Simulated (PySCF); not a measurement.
# NMR shielding calculation of C$_{9}$H$_{8}$O$_{2}$

System: C$_{9}$H$_{8}$O$_{2}$ (4-vinylbenzoic acid), SMILES C=Cc1ccc(C(=O)O)cc1.
Method: GIAO PBE0/pcSseg-1 NMR shielding, non-relativistic, IEF-PCM chloroform (PySCF 2.14.0).

The geometry comes from this level: PBE0-D3(BJ)/def2-SVP. It belongs to a series of runs on one base structure; here: solvent chloroform. Figures and captions count atoms from 1; the log counts them from 0 in places.

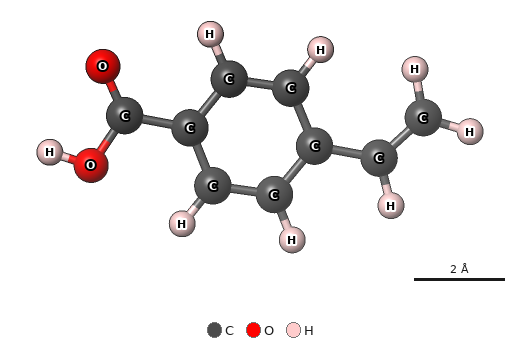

The structure as given in the input (ball-and-stick view, seen on its broad side). Bond lengths as drawn: C–C 1.34 to 1.48 Å, C–H 1.09 to 1.10 Å, C–O 1.21 to 1.34 Å and H–O 0.97 Å.

**Input**
```
{"job": {"kind": "nmr", "xc": "PBE0", "basis": "pcSseg-1", "solvent": "chloroform", "pop": false}, "charge": 0, "multiplicity": 1}
C     -3.593590    -0.251560     0.550920
C     -2.595153     0.617036     0.350987
C     -1.172150     0.303348     0.180269
C     -0.662745    -1.005782     0.250367
C      0.689066    -1.252219     0.076319
C      1.575018    -0.196123    -0.172818
C      3.010901    -0.516906    -0.356435
O      3.474079    -1.629502    -0.311984
O      3.768153     0.567137    -0.580440
C      1.085784     1.111252    -0.241187
C     -0.271548     1.351701    -0.066103
H     -4.622865     0.095319     0.664217
H     -3.431233    -1.331418     0.607928
H     -2.838424     1.684339     0.301131
H     -1.336322    -1.842044     0.446540
H      1.092444    -2.265571     0.129100
H      4.675545     0.243889    -0.684093
H      1.775503     1.934266    -0.433401
H     -0.650824     2.375437    -0.122156
```

The first line tells a small driver script what to run in PySCF; the rest is the geometry in Å.

Hardware: 1 CPU thread, shared host.

Launch command:
```bash
OMP_NUM_THREADS=1 python <driver script> task.json out
```

**The program's output**
```
coarse grid: 16912 points
cycle   1  E = -497.3641561169  dE =  1.999e+00  |g| = 9.183e-01  |ddm| = 4.435e+00
cycle   2  E = -497.1120715046  dE =  2.521e-01  |g| = 1.503e+00  |ddm| = 2.274e+00
cycle   3  E = -497.5127695665  dE = -4.007e-01  |g| = 2.446e-01  |ddm| = 1.619e+00
cycle   4  E = -497.5236729363  dE = -1.090e-02  |g| = 7.315e-02  |ddm| = 2.466e-01
cycle   5  E = -497.5245007581  dE = -8.278e-04  |g| = 2.128e-02  |ddm| = 6.053e-02
cycle   6  E = -497.5246036451  dE = -1.029e-04  |g| = 4.197e-03  |ddm| = 2.398e-02
cycle   7  E = -497.5246069136  dE = -3.269e-06  |g| = 1.670e-03  |ddm| = 4.498e-03
final grid: 166264 points
cycle   8  E = -497.6104834659  dE = -3.256e-05  |g| = 1.193e-02  |ddm| = 6.351e-02
cycle   9  E = -497.6104482149  dE =  3.525e-05  |g| = 1.837e-02  |ddm| = 2.886e-02
cycle  10  E = -497.6105120030  dE = -6.379e-05  |g| = 2.545e-03  |ddm| = 1.781e-02
cycle  11  E = -497.6105132769  dE = -1.274e-06  |g| = 4.786e-04  |ddm| = 2.296e-03
cycle  12  E = -497.6105133147  dE = -3.772e-08  |g| = 1.363e-04  |ddm| = 4.267e-04
cycle  13  E = -497.6105133183  dE = -3.627e-09  |g| = 3.835e-05  |ddm| = 1.402e-04
cycle  14  E = -497.6105133186  dE = -3.158e-10  |g| = 1.243e-05  |ddm| = 4.707e-05
```

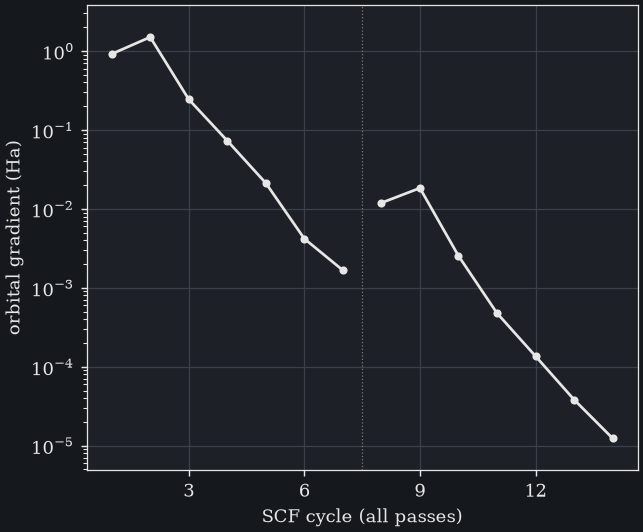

Convergence of the self-consistent field: orbital gradient against the SCF cycle. The dotted line marks the change from a coarse to the final integration grid. The first 7 cycles use a coarse grid, the final grid takes over at cycle 8, and the field converges after 14 cycles in all.

```
converged SCF energy = -497.6105133186

GIAO shielding tensors (ppm)
atom      isotropic    diamagn.    paramagn.     s11        s22        s33       span
  0 C       59.316     255.450    -196.133    -54.603     62.317    170.235    224.839
  1 C       40.693     248.426    -207.733    -73.370     53.913    141.536    214.906
  2 C       37.818     259.784    -221.965    -59.951     -0.229    173.636    233.587
  3 C       56.868     253.304    -196.437    -46.851     36.464    180.990    227.842
  4 C       47.174     251.179    -204.005    -62.502     25.755    178.268    240.770
  5 C       53.595     261.299    -207.704    -40.168     40.983    159.971    200.139
  6 C       14.452     245.913    -231.461    -78.825     47.012     75.171    153.996
  7 O      -54.089     403.480    -457.569   -263.533   -189.157    290.423    553.956
  8 O      133.772     389.742    -255.970    -19.554    169.717    251.152    270.706
  9 C       47.530     249.938    -202.408    -55.789     23.934    174.446    230.235
 10 C       48.963     252.508    -203.545    -47.965     34.480    160.376    208.341
 11 H       25.287      25.746      -0.460     23.356     23.921     28.583      5.226
 12 H       24.660      31.895      -7.235     22.320     22.775     28.885      6.564
 13 H       24.379      30.004      -5.626     21.540     23.149     28.447      6.906
 14 H       23.044      33.884     -10.840     18.313     23.115     27.702      9.389
 15 H       22.835      32.519      -9.684     18.504     22.590     27.411      8.906
 16 H       24.736      25.899      -1.164     20.489     20.672     33.046     12.556
 17 H       22.954      31.607      -8.653     18.587     22.611     27.666      9.079
 18 H       23.811      32.631      -8.820     20.090     23.826     27.516      7.426
```

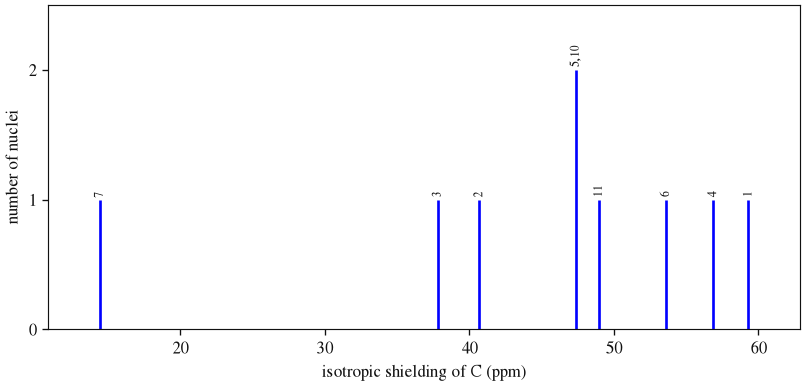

Isotropic shieldings of the carbon nuclei in this fixed geometry, labelled by atom number; shielding grows to the right, so chemical shift grows to the left. The least shielded is C7 (14.5 ppm), the most shielded C1 (59.3 ppm).

**Key numbers**

```json
{"quantity": "outcome", "value": "converged"}
{"quantity": "total energy", "value": "−497.610513 hartree"}
{"quantity": "HOMO", "value": "−6.93 eV"}
{"quantity": "LUMO", "value": "−1.91 eV"}
{"quantity": "dipole moment", "value": "2.62 D"}
{"quantity": "isotropic shielding, C", "value": "14.5 to 59.3 ppm"}
{"quantity": "isotropic shielding, O", "value": "−54.1 to 133.8 ppm"}
{"quantity": "isotropic shielding, H", "value": "22.8 to 25.3 ppm"}
{"quantity": "wall time", "value": "43 s"}
{"quantity": "peak memory", "value": "1.2 GiB"}
```

Hardware used: one thread of Arm Neoverse V1. The machine was shared with other jobs.
